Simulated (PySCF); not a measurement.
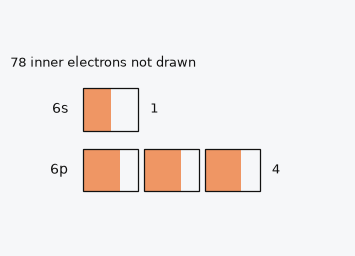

Figure 1. The outer shells of the nominal configuration: a box for each of the 2l + 1 orbitals, shaded by the share of the shell that is filled, with the electron count at the right.

Run report: Bi, atomic calculation

System: Bi, configuration 1s2 2s2 2p6 3s2 3p6 3d10 4s2 4p6 4d10 4f14 5s2 5p6 5d10 6s1 6p4, multiplicity 4.
Method: unrestricted PBE0, x2c-TZVPPall plus 1 even-tempered diffuse shell per l, spin-free X2C-1e, Gaussian nucleus (PySCF).

## Output (extracts)
```
damping factor = 0
level_shift factor = 0
DIIS = <class 'pyscf.scf.diis.CDIIS'>
diis_start_cycle = 1
diis_space = 10
diis_damp = 0
SCF conv_tol = 1e-09
SCF conv_tol_grad = None
number electrons alpha = 43  beta = 40
XC functionals = PBE0
    C. Adamo and V. Barone.,  J. Chem. Phys. 110, 6158 (1999)
    M. Ernzerhof and G. E. Scuseria.,  J. Chem. Phys. 110, 5029 (1999)
cycle= 1 E= -21534.7318695082  delta_E= -0.0215  |g|= 0.0626  |ddm|= 0.414
cycle= 2 E= -21534.7323479982  delta_E= -0.000478  |g|= 0.0221  |ddm|= 0.0724
cycle= 3 E= -21534.7323962718  delta_E= -4.83e-05  |g|= 0.00481  |ddm|= 0.0163
cycle= 4 E= -21534.7324043378  delta_E= -8.07e-06  |g|= 0.00154  |ddm|= 0.00772
cycle= 5 E= -21534.7324058483  delta_E= -1.51e-06  |g|= 0.000145  |ddm|= 0.00413
cycle= 6 E= -21534.7324058719  delta_E= -2.36e-08  |g|= 1.7e-05  |ddm|= 0.00053
cycle= 7 E= -21534.7324058721  delta_E= -1.64e-10  |g|= 1.32e-06  |ddm|= 5.94e-05
converged SCF energy = -21534.7324058721  <S^2> = 3.7606557  2S+1 = 4.0053243
```

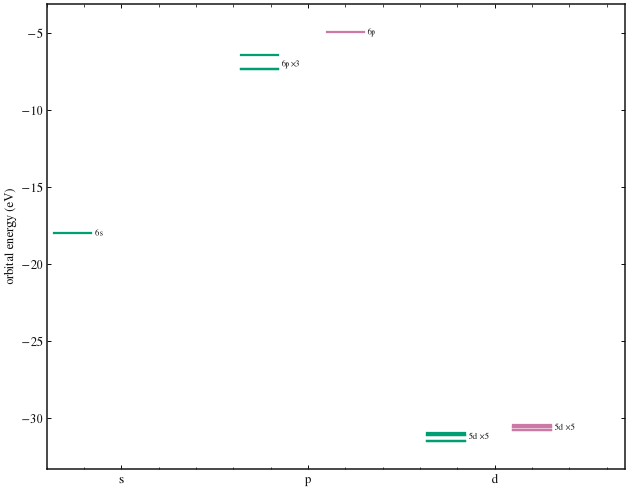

Figure 2. Orbital energies of the mean field, from the top down to −31.5 eV, by angular momentum, α spin at the left of each column and β at the right; ×n counts the orbitals under one label. Empty levels that the record names by l alone aren't drawn. The highest filled orbital is 6p β at −4.95 eV, the lowest empty one s β at −12.8 eV.

## The input
```python
from pyscf import gto, scf, dft, mp, cc
import basis_set_exchange as bse
mol = gto.M(atom="Bi 0 0 0", charge=0, spin=3, symmetry="D2h",
            basis=gto.basis.parse(bse.get_basis("x2c-TZVPPall", elements=["Bi"], fmt="nwchem", augment_diffuse=1)),
            nucmod="G")
mf = dft.UKS(mol, xc="PBE0").sfx2c1e()
mf.irrep_nelec = {'Ag': (12, 11), 'B1g': (3, 3), 'B2g': (3, 3), 'B3g': (3, 3), 'Au': (1, 1), 'B1u': (7, 6), 'B2u': (7, 7), 'B3u': (7, 6)}
mf.kernel()
```

The script is an equivalent of what the driver set up; the driver started from orbitals of its own, so the log can be shorter than this script's would be, and it computed the properties (radii, ⟨L²⟩, response) afterwards. It held the occupations shell by shell, which the script's counts by irreducible representation don't always enforce.

## Summary

```tsv
quantity	value
outcome	converged
total energy	−21534.7324 hartree
⟨S²⟩	3.761
⟨L²⟩	2.02
SCF iterations	7
hardware	1 CPU thread, shared host
CPU time	6.8 s (integrals apart)
```

## Notes

The driver held the occupations shell by shell, and empty s levels lie below the filled 6p. This is not the ground configuration of the species.
